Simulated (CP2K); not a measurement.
# CH3BCl2O (methoxydichloroborane): GFN1-xTB

Aim: the vertical singlet–triplet gap of CH3BCl2O (methoxydichloroborane) at GFN1-xTB, from 2 runs. 

Program for the calculation: CP2K 2026.2.

7 further runs of the same task are left out: 5 that didn't finish, 2 set aside as unsound or not needed.

### Step 1. Starting point

CH3BCl2O: 8 atoms, total charge 0, spin state singlet. SMILES: `COB(Cl)Cl`. The shape is that of a PBE0-D4/def2-TZVP optimisation.

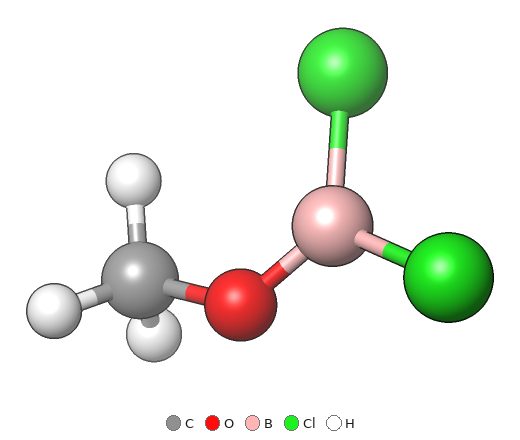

Viewed from a chosen angle; carbon grey, oxygen red, boron pink, chlorine green, hydrogen white.

### Step 2. A single-point energy at GFN1-xTB

job.inp reads:

```
&GLOBAL
   PROJECT_NAME job
   RUN_TYPE ENERGY
   PRINT_LEVEL MEDIUM
&END GLOBAL

&FORCE_EVAL
   METHOD QUICKSTEP
   &DFT
      CHARGE 0
      MULTIPLICITY 1
      &QS
         METHOD XTB
         EPS_DEFAULT 1.0E-10
         &XTB
            GFN_TYPE 1
            CHECK_ATOMIC_CHARGES F
         &END XTB
      &END QS
      &POISSON
         PERIODIC NONE
         POISSON_SOLVER ANALYTIC
      &END POISSON
      ! self-consistent field
      &SCF
         SCF_GUESS ATOMIC
         EPS_SCF 1.0E-07
         MAX_SCF 50
         &OT ON
            MINIMIZER CG
            PRECONDITIONER FULL_ALL
         &END OT
         &OUTER_SCF
            EPS_SCF 1.0E-07
            MAX_SCF 8
         &END OUTER_SCF
      &END SCF
      &PRINT
         &MOMENTS
            PERIODIC F
            REFERENCE COM
            MAX_MOMENT 1
         &END MOMENTS
         &MO_CUBES
            NLUMO 5
            NHOMO -1
            WRITE_CUBE F
         &END MO_CUBES
         &HIRSHFELD OFF
         &END HIRSHFELD
      &END PRINT
   &END DFT
   ! structure
   &SUBSYS
      ! vacuum box
      &CELL
         ABC [angstrom] 11.7 13.6 14.3
         PERIODIC NONE
      &END CELL
      &COORD
         C      6.060350     5.806750     8.811600
         O      6.233450     5.903750     7.408900
         B      6.446350     7.024350     6.723700
         Cl     6.616250     6.906550     4.983600
         Cl     6.565150     8.611550     7.481600
         H      6.685450     4.988450     9.168500
         H      6.337550     6.732850     9.316400
         H      5.014550     5.575450     9.019400
      &END COORD
   &END SUBSYS
&END FORCE_EVAL
```

Launch:

```console
OMP_NUM_THREADS=1 cp2k.psmp job.inp > job.out
```

Standard output, cut to the lines that bear on the results:

```text
CP2K| version string:                                       CP2K version 2026.2
[...]
 GLOBAL| Method name                                                        CP2K
[...]
 GLOBAL| Run type                                                         ENERGY
[...]
                             - Atoms:                                          8
[...]
                             - Spherical basis functions:                     36
[...]
 Number of electrons:                                                         30
[...]
     1 OT CG       0.15E+00    0.0     0.09526641       -18.3255672074 -1.83E+01
[...]
    14 OT CG       0.12E+00    0.0     0.00000005       -18.4630492708 -1.06E-12
  *** SCF run converged in    14 steps ***
[...]
 TB_DIPOLE| Moment [Debye]         -0.38997949      -0.94304707       2.33908563
 TB_DIPOLE| Derivative [a.u.]       0.00000000       0.00000000       0.00000000
[...]
 ENERGY| Total FORCE_EVAL ( QS ) energy [hartree]            -18.463049270791405
[...]
```

It took 1.6 s on 1 thread of Intel Xeon at 2.70GHz, shared host; peak memory 0.2 GiB.

### Step 3. The triplet

qs.inp reads:

```
&GLOBAL
   PROJECT_NAME qs
   RUN_TYPE ENERGY
   PRINT_LEVEL MEDIUM
&END GLOBAL

&FORCE_EVAL
   METHOD Quickstep
   &DFT
      MULTIPLICITY 3
      UNRESTRICTED_KOHN_SHAM T
      &QS
         METHOD XTB
         EPS_DEFAULT 1.0E-10
         &XTB
            GFN_TYPE 1
            CHECK_ATOMIC_CHARGES F
         &END XTB
      &END QS
      ! cluster boundary conditions
      &POISSON
         PERIODIC NONE
         POISSON_SOLVER ANALYTIC
      &END POISSON
      ! SCF settings
      &SCF
         SCF_GUESS ATOMIC
         EPS_SCF 1.0E-07
         MAX_SCF 50
         &OT
            MINIMIZER CG
            PRECONDITIONER FULL_ALL
         &END OT
         &OUTER_SCF
            EPS_SCF 1.0E-07
            MAX_SCF 8
         &END OUTER_SCF
      &END SCF
      &PRINT
         &MOMENTS
            PERIODIC F
            REFERENCE COM
            MAX_MOMENT 1
         &END MOMENTS
         &MO_CUBES
            NLUMO 5
            NHOMO -1
            WRITE_CUBE F
         &END MO_CUBES
         &HIRSHFELD OFF
         &END HIRSHFELD
      &END PRINT
   &END DFT
   ! structure
   &SUBSYS
      &CELL
         ABC 11.7 13.6 14.3
         PERIODIC NONE
      &END CELL
      &COORD
         C      6.060350     5.806750     8.811600
         O      6.233450     5.903750     7.408900
         B      6.446350     7.024350     6.723700
         Cl     6.616250     6.906550     4.983600
         Cl     6.565150     8.611550     7.481600
         H      6.685450     4.988450     9.168500
         H      6.337550     6.732850     9.316400
         H      5.014550     5.575450     9.019400
      &END COORD
   &END SUBSYS
&END FORCE_EVAL
```

Launch:

```console
OMP_NUM_THREADS=1 cp2k.psmp qs.inp > qs.out
```

Standard output, cut to the lines that bear on the results:

```text
CP2K| version string:                                       CP2K version 2026.2
[...]
 GLOBAL| Method name                                                        CP2K
[...]
 GLOBAL| Run type                                                         ENERGY
[...]
                             - Atoms:                                          8
[...]
                             - Spherical basis functions:                     36
[...]
 Number of electrons:                                                         16
[...]
     1 OT CG       0.15E+00    0.0     0.02995388       -18.1143741646 -1.81E+01
[...]
    27 OT CG       0.31E+00    0.0     0.00000008       -18.2055530058 -3.90E-12
  *** SCF run converged in    27 steps ***
[...]
 TB_DIPOLE| Moment [Debye]         -0.02396346       0.57218665       0.85793119
 TB_DIPOLE| Derivative [a.u.]       0.00000000       0.00000000       0.00000000
[...]
 ENERGY| Total FORCE_EVAL ( QS ) energy [hartree]            -18.205553005847143
[...]
```

It took 2.1 s on 1 thread of Intel Xeon at 2.70GHz, shared host; peak memory 0.2 GiB.

### Step 4. What came out

At GFN1-xTB:

| quantity | value |
| --- | --- |
| singlet: total energy | -18.46305 Eh |
| singlet: dipole moment (from atomic charges alone) | 2.55 D |
| singlet: HOMO energy | -12.61 eV |
| singlet: dispersion energy | -7.30 kJ/mol |
| triplet: total energy | -18.20555 Eh |
| triplet: dipole moment (from atomic charges alone) | 1.03 D |
| triplet: HOMO energy (highest over α and β) | -4.74 eV |
| triplet: dispersion energy | -7.30 kJ/mol |
| vertical energy of the triplet above the singlet | 7.007 eV |

**Reading.** The method runs without spin polarisation, so open shells lack the exchange term that lowers high spin: such gaps come out too high and can have the wrong sign. At this shape the triplet lies 7.01 eV (676 kJ/mol) above the singlet. The dipole (singlet) comes from point charges on the atoms alone, without atomic dipoles, so it is partial. The dipole (triplet) comes from point charges on the atoms alone, without atomic dipoles, so it is partial.
